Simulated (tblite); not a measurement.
Geometry relaxation of CH12N2Si4 (part 1 of 3)

The run: geometry relaxation of CH12N2Si4. Method and program: GFN2-xTB geometry optimisation, gas phase (tblite 0.8.0).

It belongs to a series of runs on one base structure; here: constitutional isomer.

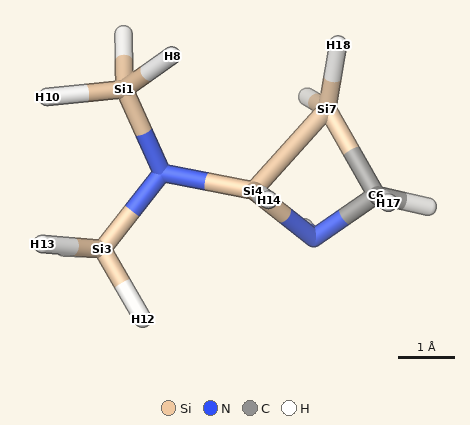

The starting structure (stick view, seen at a tilt; atoms are numbered from 1 in the order of the input). Bond lengths as drawn: C–H 1.10 to 1.12 Å, C–N 1.46 Å, C–Si 1.84 Å, H–N 1.05 Å, H–Si 1.44 to 1.49 Å, N–Si 1.75 to 1.76 Å and Si–Si 2.24 Å.

### Input
```
{"job": {"kind": "relax", "xc": "GFN2-xTB", "basis": "xTB"}, "charge": 0, "multiplicity": 1}
Si    -1.656000     1.723200     0.049200
N     -1.115900     0.080200    -0.253500
Si    -2.357300    -1.142100    -0.378400
Si     0.353200    -0.382600     0.589900
N      1.471300    -1.499500    -0.194000
C      2.602600    -0.816700     0.416000
Si     2.045700     0.772500    -0.326700
H     -0.916400     2.339900     1.182200
H     -1.336000     2.562000    -1.125600
H     -3.113500     1.824900     0.294700
H     -2.807300    -1.185400    -1.797500
H     -1.866600    -2.447900     0.051700
H     -3.574200    -0.788400     0.414100
H      0.348600    -0.407000     2.049200
H      1.506600    -1.410200    -1.243800
H      3.568800    -1.212500     0.069200
H      2.608600    -0.848300     1.538700
H      2.263000     1.988300     0.422200
H      1.964900     0.858900    -1.765100
```

The first line tells a small driver script what to run in tblite; the rest is the geometry in Å.

Launched with:
```bash
OMP_NUM_THREADS=1 python <driver script> task.json out
```

### What the program printed
```
step      E/eV     max force
  0    -571.19941    2.945
  1    -571.52886    1.362
  2    -571.79707    1.503
  3    -572.03775    1.432
  4    -572.16405    1.222
  5    -572.28962    0.784
  6    -572.37641    0.774
  7    -572.47548    0.927
  8    -572.57375    0.806
  9    -572.65275    0.464
 10    -572.69984    0.440
 11    -572.73490    0.422
 12    -572.76858    0.461
 13    -572.79475    0.414
 14    -572.81832    0.332
 15    -572.84024    0.337
 16    -572.86003    0.372
 17    -572.87811    0.340
 18    -572.89190    0.402
 19    -572.90333    0.306
 20    -572.91839    0.354
 21    -572.95457    0.423
 22    -572.97481    0.415
 23    -573.00254    0.474
 24    -573.02474    0.423
 25    -573.05067    0.438
 26    -573.08325    0.464
 27    -573.10666    1.245
 28    -573.15011    0.792
 29    -573.18408    0.603
 30    -573.23127    0.734
 31    -573.26199    0.471
 32    -573.30442    0.868
 33    -573.32656    0.423
 34    -573.34822    0.340
 35    -573.36979    0.405
 36    -573.40012    0.468
 37    -573.42075    0.677
 38    -573.42749    0.679
 39    -573.44132    0.229
 40    -573.44562    0.197
 41    -573.44990    0.158
 42    -573.45337    0.165
 43    -573.45662    0.103
 44    -573.45844    0.095
 45    -573.46009    0.093
 46    -573.46191    0.094
 47    -573.46409    0.118
 48    -573.46617    0.160
 49    -573.46801    0.177
 50    -573.46976    0.148
 51    -573.47146    0.090
 52    -573.47295    0.081
 53    -573.47421    0.100
 54    -573.47545    0.118
 55    -573.47687    0.103
 56    -573.47830    0.115
 57    -573.47944    0.097
 58    -573.48030    0.065
 59    -573.48113    0.075
 60    -573.48208    0.081
 61    -573.48289    0.076
 62    -573.48335    0.054
 63    -573.48360    0.034
 64    -573.48384    0.035
 65    -573.48411    0.041
 66    -573.48435    0.042
 67    -573.48453    0.030
 68    -573.48469    0.041
 69    -573.48487    0.044
 70    -573.48507    0.035
 71    -573.48527    0.027
 72    -573.48544    0.024
 73    -573.48556    0.024
 74    -573.48564    0.025
 75    -573.48571    0.020
 76    -573.48580    0.021
 77    -573.48593    0.032
 78    -573.48607    0.029
 79    -573.48619    0.023
 80    -573.48625    0.023
 81    -573.48630    0.021
 82    -573.48637    0.026
 83    -573.48644    0.020
 84    -573.48648    0.012
 85    -573.48651    0.011
 86    -573.48653    0.019
 87    -573.48658    0.023
 88    -573.48664    0.024
 89    -573.48669    0.017
 90    -573.48672    0.015
 91    -573.48676    0.015
 92    -573.48680    0.021
 93    -573.48688    0.025
 94    -573.48696    0.023
 95    -573.48705    0.023
 96    -573.48711    0.022
 97    -573.48718    0.018
 98    -573.48727    0.025
 99    -573.48741    0.040
100    -573.48765    0.052
101    -573.48796    0.053
102    -573.48826    0.039
103    -573.48848    0.036
104    -573.48866    0.038
105    -573.48890    0.042
106    -573.48934    0.061
107    -573.49006    0.086
108    -573.49087    0.082
109    -573.49126    0.055
110    -573.49126    0.105
111    -573.49194    0.037
112    -573.49210    0.037
113    -573.49301    0.097
114    -573.49390    0.059
115    -573.49465    0.047
116    -573.49495    0.128
117    -573.49576    0.025
118    -573.49595    0.023
119    -573.49607    0.044
120    -573.49618    0.036
121    -573.49704    0.038
122    -573.49780    0.037
123    -573.49820    0.043
124    -573.49835    0.030
125    -573.49856    0.034
126    -573.49881    0.038
127    -573.49920    0.044
128    -573.49968    0.045
129    -573.50023    0.046
130    -573.50059    0.029
131    -573.50069    0.055
132    -573.50095    0.026
133    -573.50112    0.027
134    -573.50153    0.031
135    -573.50181    0.033
136    -573.50221    0.038
137    -573.50297    0.057
138    -573.50358    0.094
139    -573.50396    0.134
140    -573.50499    0.101
141    -573.50568    0.039
142    -573.50634    0.051
143    -573.50669    0.038
144    -573.50696    0.034
145    -573.50737    0.036
146    -573.50790    0.044
147    -573.50844    0.060
148    -573.50908    0.053
149    -573.50963    0.041
150    -573.50997    0.033
151    -573.51043    0.047
152    -573.51076    0.041
153    -573.51099    0.029
154    -573.51113    0.032
155    -573.51128    0.025
156    -573.51147    0.021
157    -573.51183    0.029
158    -573.51194    0.023
159    -573.51213    0.021
160    -573.51224    0.022
161    -573.51236    0.024
162    -573.51250    0.027
163    -573.51268    0.029
164    -573.51288    0.032
165    -573.51309    0.025
166    -573.51325    0.023
167    -573.51339    0.029
168    -573.51353    0.027
169    -573.51367    0.024
170    -573.51379    0.021
171    -573.51389    0.017
172    -573.51397    0.018
173    -573.51405    0.027
174    -573.51415    0.028
175    -573.51425    0.022
176    -573.51435    0.028
177    -573.51445    0.024
178    -573.51455    0.019
179    -573.51462    0.019
180    -573.51468    0.025
181    -573.51474    0.029
182    -573.51482    0.026
183    -573.51492    0.019
184    -573.51500    0.024
185    -573.51509    0.026
186    -573.51518    0.026
187    -573.51532    0.034
188    -573.51546    0.032
189    -573.51561    0.025
190    -573.51579    0.033
191    -573.51605    0.042
192    -573.51638    0.041
193    -573.51674    0.037
194    -573.51707    0.052
195    -573.51749    0.064
196    -573.51809    0.065
197    -573.51900    0.058
198    -573.51966    0.055
199    -573.52012    0.052
200    -573.51999    0.079
201    -573.52076    0.041
202    -573.52112    0.033
203    -573.52213    0.045
204    -573.52239    0.051
205    -573.52274    0.046
206    -573.52327    0.035
207    -573.52346    0.049
208    -573.52368    0.033
209    -573.52396    0.034
210    -573.52415    0.035
211    -573.52435    0.037
212    -573.52447    0.046
213    -573.52456    0.030
214    -573.52472    0.023
215    -573.52481    0.027
216    -573.52492    0.022
217    -573.52500    0.020
218    -573.52510    0.021
219    -573.52519    0.027
220    -573.52528    0.023
221    -573.52538    0.022
222    -573.52553    0.026
223    -573.52570    0.032
224    -573.52588    0.031
225    -573.52601    0.022
226    -573.52608    0.022
227    -573.52617    0.023
228    -573.52624    0.018
229    -573.52635    0.013
230    -573.52642    0.015
231    -573.52649    0.014
232    -573.52654    0.014
233    -573.52658    0.010
234    -573.52661    0.008
```

### Trajectory as extended XYZ (Å, eV, eV/Å), 25 of the 235 frames kept, from step=0 to step=234
```
19
Properties=species:S:1:pos:R:3:forces:R:3 step=0 energy=-571.19941
Si   -1.6560    1.7232    0.0492    0.0570   0.5410  -0.1130
N    -1.1159    0.0802   -0.2535   -0.6640  -0.3960   0.8750
Si   -2.3573   -1.1421   -0.3784   -0.6900   0.0340  -0.4590
Si    0.3532   -0.3826    0.5899   -1.2760   1.2640  -0.9320
N     1.4713   -1.4995   -0.1940   -0.8280  -2.0860  -0.2190
C     2.6026   -0.8167    0.4160    2.5530  -0.4240  -0.0330
Si    2.0457    0.7725   -0.3267   -0.5540   2.8250   0.6220
H    -0.9164    2.3399    1.1822   -0.2510  -0.2740  -0.1940
H    -1.3360    2.5620   -1.1256   -0.0370  -0.2730   0.0640
H    -3.1135    1.8249    0.2947    0.3670  -0.1720  -0.0170
H    -2.8073   -1.1854   -1.7975    0.2300   0.0110   0.3410
H    -1.8666   -2.4479    0.0517    0.0880   0.0880   0.0010
H    -3.5742   -0.7884    0.4141    0.4460  -0.1430  -0.1200
H     0.3486   -0.4070    2.0492   -0.2700  -0.6080   0.0070
H     1.5066   -1.4102   -1.2438   -0.0820  -0.3690   1.5410
H     3.5688   -1.2125    0.0692   -0.2070  -0.3570   0.1700
H     2.6086   -0.8483    1.5387   -0.0970  -0.2040  -1.1660
H     2.2630    1.9883    0.4222    0.7420   0.5470  -0.1000
H     1.9649    0.8589   -1.7651    0.4730  -0.0050  -0.2690
19
Properties=species:S:1:pos:R:3:forces:R:3 step=10 energy=-572.69984
Si   -1.7157    1.7698    0.0348   -0.1340  -0.0540   0.0390
N    -1.3252    0.0724   -0.0260   -0.0500   0.1780  -0.2530
Si   -2.4747   -1.1806   -0.3970    0.1070  -0.0210   0.0870
Si    0.2990   -0.2578    0.4860   -0.0030   0.0700   0.2070
N     1.4241   -1.5068   -0.0223   -0.1320   0.1180   0.2160
C     2.6779   -0.7633    0.3030   -0.2650  -0.3290  -0.1220
Si    2.0999    1.0143   -0.1792   -0.1990  -0.0460  -0.1340
H    -0.9605    2.3110    1.1818   -0.1700   0.0550  -0.1730
H    -1.3126    2.4836   -1.2033   -0.1250  -0.2160   0.2540
H    -3.1593    1.8149    0.2919    0.1270   0.1180  -0.1090
H    -2.7750   -1.1882   -1.8536    0.0390   0.0310   0.3650
H    -1.8371   -2.4433    0.0200   -0.1800   0.2000  -0.1310
H    -3.6443   -0.8489    0.4436    0.0820  -0.1870  -0.2660
H     0.1694   -0.6281    1.9015   -0.0560   0.0480   0.1830
H     1.3721   -1.8024   -0.9883    0.2640  -0.0340   0.1470
H     3.5144   -1.3022   -0.1195    0.2820   0.1480  -0.2050
H     2.7763   -0.8039    1.3920    0.0880  -0.1810  -0.0780
H     2.6304    2.2613    0.3728    0.1900  -0.1200   0.0110
H     2.2311    1.0074   -1.6455    0.1340   0.2240  -0.0380
19
Properties=species:S:1:pos:R:3:forces:R:3 step=20 energy=-572.91839
Si   -1.8079    1.7768    0.0419    0.0420  -0.0940  -0.0430
N    -1.3308    0.1009   -0.0313   -0.0480  -0.0360   0.1180
Si   -2.4645   -1.1764   -0.3783    0.0780   0.0570  -0.0130
Si    0.2919   -0.2261    0.5580   -0.1700   0.0210   0.0800
N     1.4132   -1.4781    0.0783   -0.1900   0.1090  -0.0410
C     2.6980   -0.7641    0.2387   -0.0670  -0.0920  -0.0750
Si    2.1216    1.0469   -0.1616   -0.0620  -0.3480   0.0170
H    -1.0791    2.3950    1.1642   -0.1380  -0.0240  -0.0910
H    -1.3680    2.3940   -1.2156   -0.0770   0.0480   0.0230
H    -3.2574    1.8956    0.2390    0.1580  -0.0660  -0.0440
H    -2.7660   -1.1483   -1.8128    0.0280   0.0130  -0.0340
H    -1.8498   -2.4538   -0.0116   -0.0020   0.0990  -0.0100
H    -3.7173   -0.9707    0.3652    0.1380   0.0090  -0.0040
H     0.0402   -0.6153    1.9789    0.1140   0.2140  -0.1540
H     1.3499   -2.0324   -0.7592   -0.0270   0.0030   0.0960
H     3.4773   -1.2141   -0.3638    0.1080  -0.0490  -0.1300
H     2.9619   -0.9136    1.2880    0.2340   0.1420  -0.0150
H     2.8831    2.1666    0.3820    0.0510   0.0480   0.3030
H     2.3938    1.2265   -1.6074   -0.1720  -0.0540   0.0150
19
Properties=species:S:1:pos:R:3:forces:R:3 step=29 energy=-573.18408
Si   -1.9148    1.7679   -0.0223    0.0310   0.0090   0.0440
N    -1.3212    0.1277    0.0481   -0.0570   0.0040  -0.0940
Si   -2.4139   -1.1505   -0.4149    0.0480  -0.0570   0.0350
Si    0.3273   -0.1340    0.6514   -0.3070  -0.1190   0.1940
N     1.3939   -1.4335    0.2053    0.0300   0.2660  -0.2290
C     2.7201   -0.8268    0.0417    0.3680   0.0970  -0.0270
Si    2.2117    1.0224   -0.0507   -0.2030  -0.1240  -0.0680
H    -1.3498    2.5227    1.1009    0.0920  -0.0530  -0.0300
H    -1.5101    2.3622   -1.2981    0.0480   0.0160  -0.0360
H    -3.3745    1.8652    0.0961    0.0760  -0.2010  -0.0290
H    -2.6899   -1.0665   -1.8566    0.0650   0.0120   0.0520
H    -1.7846   -2.4240   -0.0670    0.0850   0.0320  -0.0420
H    -3.7031   -1.0871    0.3006    0.1890   0.1250  -0.0280
H     0.0151   -0.2761    2.0988    0.1590  -0.0160  -0.0530
H     1.2373   -2.3292   -0.2370    0.0220   0.1820   0.3360
H     3.3094   -1.2082   -0.7857   -0.3160  -0.1890  -0.4770
H     3.3873   -1.0088    0.8917   -0.3360  -0.2000   0.3650
H     3.1238    1.8410    0.7484   -0.0240   0.1000   0.0300
H     2.3263    1.4450   -1.4580    0.0310   0.1160   0.0570
19
Properties=species:S:1:pos:R:3:forces:R:3 step=39 energy=-573.44132
Si   -1.9230    1.7595   -0.0646    0.0700  -0.0390  -0.0140
N    -1.2825    0.1469    0.0606    0.0600  -0.0370   0.0630
Si   -2.3201   -1.1603   -0.4378    0.0270   0.0400  -0.0150
Si    0.3216   -0.0622    0.7507    0.0040  -0.0680   0.0100
N     1.2994   -1.3524    0.1556    0.0430  -0.0590  -0.0030
C     2.6509   -0.8585   -0.0996   -0.0130   0.0660  -0.0590
Si    2.2174    1.0244   -0.0104    0.0140  -0.0090  -0.0080
H    -1.3728    2.5349    1.0498   -0.0130   0.0100  -0.0280
H    -1.5280    2.3560   -1.3463    0.0120  -0.0040   0.0290
H    -3.3813    1.6739    0.0127    0.0240   0.0480   0.0230
H    -2.5932   -1.0353   -1.8769    0.0450  -0.0310   0.0580
H    -1.6507   -2.4209   -0.1268   -0.0050   0.0350   0.0040
H    -3.5927   -1.0373    0.2953    0.1210  -0.0790  -0.0380
H     0.0868   -0.1633    2.2110   -0.0480   0.0080  -0.0310
H     1.2320   -2.3525    0.2572   -0.2260   0.0240   0.0310
H     3.0229   -1.2463   -1.0541   -0.0390   0.0860  -0.0010
H     3.3538   -1.2102    0.6679   -0.0680   0.1170   0.0040
H     3.1337    1.7563    0.8853   -0.0630  -0.0830  -0.0800
H     2.3160    1.6563   -1.3370    0.0540  -0.0240   0.0550
19
Properties=species:S:1:pos:R:3:forces:R:3 step=49 energy=-573.46801
Si   -1.9062    1.7629   -0.0660    0.0330  -0.0310  -0.0200
N    -1.2653    0.1535    0.0680   -0.0590  -0.0320   0.0640
Si   -2.2741   -1.1700   -0.4410    0.0400  -0.0030  -0.0260
Si    0.3164   -0.0555    0.7871   -0.0180   0.0060  -0.0690
N     1.2525   -1.3513    0.1447    0.0340   0.1640   0.0580
C     2.6015   -0.8558   -0.1349   -0.0460   0.0150   0.0320
Si    2.1906    1.0247   -0.0150    0.0070   0.0060   0.0170
H    -1.3581    2.5514    1.0395   -0.0070   0.0070  -0.0110
H    -1.5015    2.3446   -1.3501   -0.0010   0.0130   0.0080
H    -3.3635    1.6750    0.0173    0.0130   0.0480   0.0110
H    -2.5352   -1.0473   -1.8798    0.0260  -0.0150   0.0320
H    -1.6003   -2.4283   -0.1310    0.0230   0.0370   0.0030
H    -3.5405   -1.0842    0.2970    0.0210  -0.0400  -0.0100
H     0.0711   -0.1491    2.2424   -0.0170  -0.0010   0.0080
H     1.1495   -2.3375    0.3076    0.0130  -0.1140  -0.0470
H     2.9649   -1.2296   -1.0948   -0.0430  -0.0210  -0.0100
H     3.3190   -1.1775    0.6279   -0.0210  -0.0550   0.0080
H     3.1238    1.7066    0.8922    0.0100  -0.0100   0.0080
H     2.3456    1.6765   -1.3187   -0.0090   0.0290  -0.0560
```

Time and hardware: the GFN2-xTB geometry optimisation behind this (19 atoms in its input) took 3.7 s on one thread of Intel Xeon at 2.7 GHz, with a peak memory of 0.18 GiB. The host was shared with other jobs, which can slow a run.
